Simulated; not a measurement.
# Al (beta tin type): how the settings move a relaxation

How sensitive is a relaxation of Al (beta tin type) to its settings? A reference run comes first, then one run with altered input.

Method: reference: DFT, PBE, PAW with the program's default frozen-core files, scalar-relativistic.

## 1. The system as given

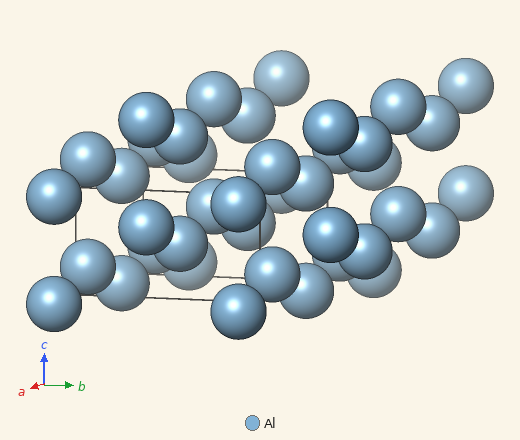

Start, viewed slightly off an axis; aluminium light blue. 2×2×2 cells are drawn. The cell drawn here is the conventional one.

Structure file:

```xyz
2
Lattice="-2.4898 2.4898 1.3694 2.4898 -2.4898 1.3694 2.4898 2.4898 -1.3694" Properties=species:S:1:pos:R:3 pbc="T T T"
Al    0.0000   -1.2449   -0.3424
Al    0.0000    1.2449    0.3424
```

## 2. Baseline

input.yaml reads:

```yaml
crystal:
  lattice:
    - [-2.4898262908, 2.4898262908, 1.3694044599]
    - [2.4898262908, -2.4898262908, 1.3694044599]
    - [2.4898262908, 2.4898262908, -1.3694044599]
  atoms:
    - { symbol: Al, position: [-0.375, -0.125, -0.25] }
    - { symbol: Al, position: [0.375, 0.125, 0.25] }
kpoints:
  mp_grid: { grid: [16, 16, 16] }
scf:
  occupations: { method: fermi_dirac, width: 0.05 }
hamiltonian:
  xc: pbe
  pseudopotentials: { kind: paw }
output:
  forces: true
  stress: true
  write_density: true
  write_potential: true
  elf: true
  volumetric_format: npy
relax:
  f_tol: 0.005
  max_steps: 40
  cell: {}
```

Command:

```bash
> dft run input.yaml --threads 1 --pin off --max-ram 2048MiB --backend cpu --events-out ev --progress --plain --runs-dir out
```

From the output:

```text
[...]
Basis set: ecut = 420 eV, 681 PW (Γ), exchange–correlation on 54×54×54 points (8 copies of the dense FFT grid, shifted against one another)
[...]
k-points: 349 of 4096
[...]
SCF iter   1: F=—  HF=-1074.291772 eV  |F-HF|=—  |Δ(HF+E_count)|=         —  Δρ=1.81e-3  dr2=1.18e-3  ethr=1.77e-3  ⟨swp⟩=5.3  Hψ=20286  notcnv=0
preconditioner: auto → none  [metal: Δε(μ)=0.022 eV  Ē_g=8.731 eV  σ=0.050 eV  W_gap=0.11  n_scr=4 (ndim 8)  ℏωp=15.6 eV  f_vac=0.000  D(μ)=0.92/eV (n_scr^D=4)  sad-step TF]
SCF iter   2: F=—  HF=-1074.291691 eV  |F-HF|=—  |Δ(HF+E_count)|=   8.05e-5  Δρ=1.11e-3  dr2=4.58e-4  ethr=1.97e-5  ⟨swp⟩=1.2  Hψ=5313  notcnv=0
[...]
relax step   1: F+E_penalty+E_count = -1074.29159651 eV  Δ(F+E_penalty+E_count) = +0.000e0 eV  max|allowed force component| = 8.674e-19 eV/Å  Δτ_max = 0.0000 Å  P = +10.093 GPa  Ω = 33.957 Å³  (6 SCF iters, accepted)
[...]
Basis set: ecut = 420 eV, 733 PW (Γ), exchange–correlation on 54×54×54 points (8 copies of the dense FFT grid, shifted against one another)
[...]
relax step   2: F+E_penalty+E_count = -1074.44032490 eV  Δ(F+E_penalty+E_count) = -1.487e-1 eV  max|allowed force component| = 4.337e-19 eV/Å  Δτ_max = 0.0000 Å  P = +0.990 GPa  Ω = 37.766 Å³  energy of the carried Pulay correction = -1.168e-3 eV  (5 SCF iters
[...]
Basis set: ecut = 420 eV, 749 PW (Γ), exchange–correlation on 54×54×54 points (8 copies of the dense FFT grid, shifted against one another)
[...]
relax step   3: F+E_penalty+E_count = -1074.44662700 eV  Δ(F+E_penalty+E_count) = -6.302e-3 eV  max|allowed force component| = 1.735e-18 eV/Å  Δτ_max = 0.0000 Å  P = +0.177 GPa  Ω = 38.222 Å³  energy of the carried Pulay correction = -1.288e-3 eV  (4 SCF iters
[...]
relax step   4: F+E_penalty+E_count = -1074.44741383 eV  Δ(F+E_penalty+E_count) = -7.868e-4 eV  max|allowed force component| = 6.505e-19 eV/Å  Δτ_max = 0.0000 Å  P = -0.012 GPa  Ω = 38.340 Å³  energy of the carried Pulay correction = -1.314e-3 eV  (3 SCF iters
[...]
relax step   5: F+E_penalty+E_count = -1074.44742521 eV  Δ(F+E_penalty+E_count) = -1.138e-5 eV  max|allowed force component| = 1.301e-18 eV/Å  Δτ_max = 0.0000 Å  P = +0.005 GPa  Ω = 38.330 Å³  energy of the carried Pulay correction = -1.310e-3 eV  (3 SCF iters
[...]
relax step   6: F+E_penalty+E_count = -1074.45035652 eV  Δ(F+E_penalty+E_count) = -2.931e-3 eV  max|allowed force component| = 1.735e-18 eV/Å  Δτ_max = 0.0000 Å  P = +0.110 GPa  Ω = 38.330 Å³  stress off target by 1.38e-1 GPa  SCF on the basis re-selected at t
[...]
relax step   7: F+E_penalty+E_count = -1074.45036516 eV  Δ(F+E_penalty+E_count) = -8.641e-6 eV  max|allowed force component| = 8.674e-19 eV/Å  Δτ_max = 0.0000 Å  P = +0.011 GPa  Ω = 38.392 Å³  energy of the carried Pulay correction = -2.063e-5 eV  (3 SCF iters
[...]
SCF iter   3: F=-1074.450386 eV  HF=-1074.450386 eV  |F-HF|=4.55e-13  |Δ(HF+E_count)|=  1.22e-10  Δρ=3.59e-8  dr2=3.82e-13  ethr=1.00e-12  ⟨swp⟩=3.3  Hψ=10319  notcnv=0
[...]
relax step   8: F+E_penalty+E_count = -1074.45038612 eV  Δ(F+E_penalty+E_count) = -2.096e-5 eV  max|allowed force component| = 2.168e-18 eV/Å  Δτ_max = 0.0000 Å  P = +0.011 GPa  Ω = 38.392 Å³  stress off target by 1.48e-2 GPa  SCF on the basis re-selected at t
[...]
SCF converged after 3 iterations
Free energy (F): -1074.450386 eV
[...]
E sigma→0 (E₀):  -1074.446190 eV
[...]
Fermi energy:    6.162757 eV
[...]
  P = ⅓ Tr σ = 0.0113 GPa (0.113 kbar)
[...]
--- Relaxed structure (6 steps of the walk, 6 accepted, 2 SCFs on fresh bases) ---
[...]
```

Wall time 24 s (1 thread of Intel Xeon Platinum 8488C (Sapphire Rapids), shared host); peak memory 0.46 GiB.

## 3. Variant: dispersion d3bj

input.yaml, as its differences from that of step 2:

```diff
@@ -15,2 +15,3 @@
   pseudopotentials: { kind: paw }
+  dispersion: d3bj
 output:
```

Command:

```bash
> dft run input.yaml --threads 1 --pin off --max-ram 2048MiB --backend cpu --events-out ev --progress --plain --runs-dir out
```

Standard output (excerpt; [...] marks lines left out):

```text
[...]
Pseudopotentials: kind: paw
Pseudopotential: Al, paw, valence charge 3, recommended cutoff 420 eV (normal)
Functional definition: PBE
[...]
Crystal: 2 atoms, lattice volume = 33.957 Å³
Basis set: ecut = 420 eV, 681 PW (Γ), exchange–correlation on 54×54×54 points (8 copies of the dense FFT grid, shifted against one another)
Bands: 7, of which v1, the nominal top of the filled ones, is band 3 counted from 1 (2 counted from 0)
Symmetry: 16 space group operations
Space group: I41/amd (ITA 141), of the structure as read, at distance tolerance 3.2e-5 Å
k-points: 349 of 4096
[...]
SCF iter   1: F=—  HF=-1074.947321 eV  |F-HF|=—  |Δ(HF+E_count)|=         —  Δρ=1.81e-3  dr2=1.18e-3  ethr=1.77e-3  ⟨swp⟩=5.3  Hψ=20286  notcnv=0
[...]
relax step   1: F+E_penalty+E_count = -1074.94714607 eV  Δ(F+E_penalty+E_count) = +0.000e0 eV  max|allowed force component| = 6.505e-19 eV/Å  Δτ_max = 0.0000 Å  P = +6.974 GPa  Ω = 33.957 Å³  (6 SCF iters, accepted)
[...]
relax step   7: F+E_penalty+E_count = -1075.04162174 eV  Δ(F+E_penalty+E_count) = -1.990e-7 eV  max|allowed force component| = 1.735e-18 eV/Å  Δτ_max = 0.0000 Å  P = +0.004 GPa  Ω = 36.921 Å³  energy of the carried Pulay correction = -1.257e-5 eV  (3 SCF iters, dr2 threshold 2.34e-8 eV, accepted)
[...]
relax step   8: F+E_penalty+E_count = -1075.04163338 eV  Δ(F+E_penalty+E_count) = -1.163e-5 eV  max|allowed force component| = 0.000e0 eV/Å  Δτ_max = 0.0000 Å  P = +0.004 GPa  Ω = 36.921 Å³  stress off target by 5.75e-3 GPa  SCF on the basis re-selected at this cell (its energy is not [...]
SCF converged after 3 iterations
Free energy (F): -1075.041633 eV
[...]
E sigma→0 (E₀):  -1075.037404 eV
Entropy (-TS):   -0.008458 eV (-4.229 meV/atom)
Fermi energy:    6.528754 eV
[...]
--- Forces (eV/Å), atoms counted from 1 ---
  atom   1  Al     0.00000000     0.00000000     0.00000000
  atom   2  Al     0.00000000     0.00000000     0.00000000
[...]
--- Stress (GPa, compression-positive) ---
        0.005754      -0.000000      -0.000000
       -0.000000       0.005754       0.000000
        0.000000       0.000000       0.001678
  P = ⅓ Tr σ = 0.0044 GPa (0.044 kbar)
--- Band table (eV; the first three rows and the last of 349) ---
  k-point 0: bands = ["-3.6212", "6.1017", "6.1017", "6.8617", "8.6276", "14.9379", "16.5876"]
[...]
--- Relaxed structure (6 steps of the walk, 6 accepted, 2 SCFs on fresh bases) ---
  F+E_penalty+E_count = -1075.04163338 eV   max|allowed force component| = 0.000e0 eV/Å   (the final SCF, on the basis selected at the relaxed cell)
  cell:  # Å, volume = 36.9213 Å³
    - [-2.6111156499480996, 2.6111156499480996, 1.3538315939096515]
    - [2.6111156499480996, -2.6111156499480996, 1.3538315939096515]
    - [2.6111156499480996, 2.6111156499480996, -1.3538315939096515]
  atoms:
    - { symbol: Al, position: [-0.375, -0.125, -0.25] }
    - { symbol: Al, position: [0.375, 0.125, 0.25] }
```

Run time: 26 s. Hardware: 1 thread of Intel Xeon Platinum 8488C (Sapphire Rapids), shared host; peak memory 0.46 GiB.

The energy moves by -295.6 meV/atom, nearly all of it the dispersion term itself (-301.5 meV/atom); that offset belongs to the model and is no gain or loss of stability; the final volume goes from 38.39 to 36.92 Å³.

## 4. Comparison

```
               run     ending                                     energy change  pressure (GPa)  gap (eV)  force (eV/Å)  cycles  time
         reference  converged                                                 0             0.0      0.00          0.00      31  24 s
1: dispersion d3bj  converged  -295.6 meV/atom (offset of the dispersion model)             0.0      0.00          0.00      31  26 s
```

**Reading.** The energy moves by -295.6 meV/atom, nearly all of it the dispersion term itself (-301.5 meV/atom); that offset belongs to the model and is no gain or loss of stability; the final volume goes from 38.39 to 36.92 Å³.
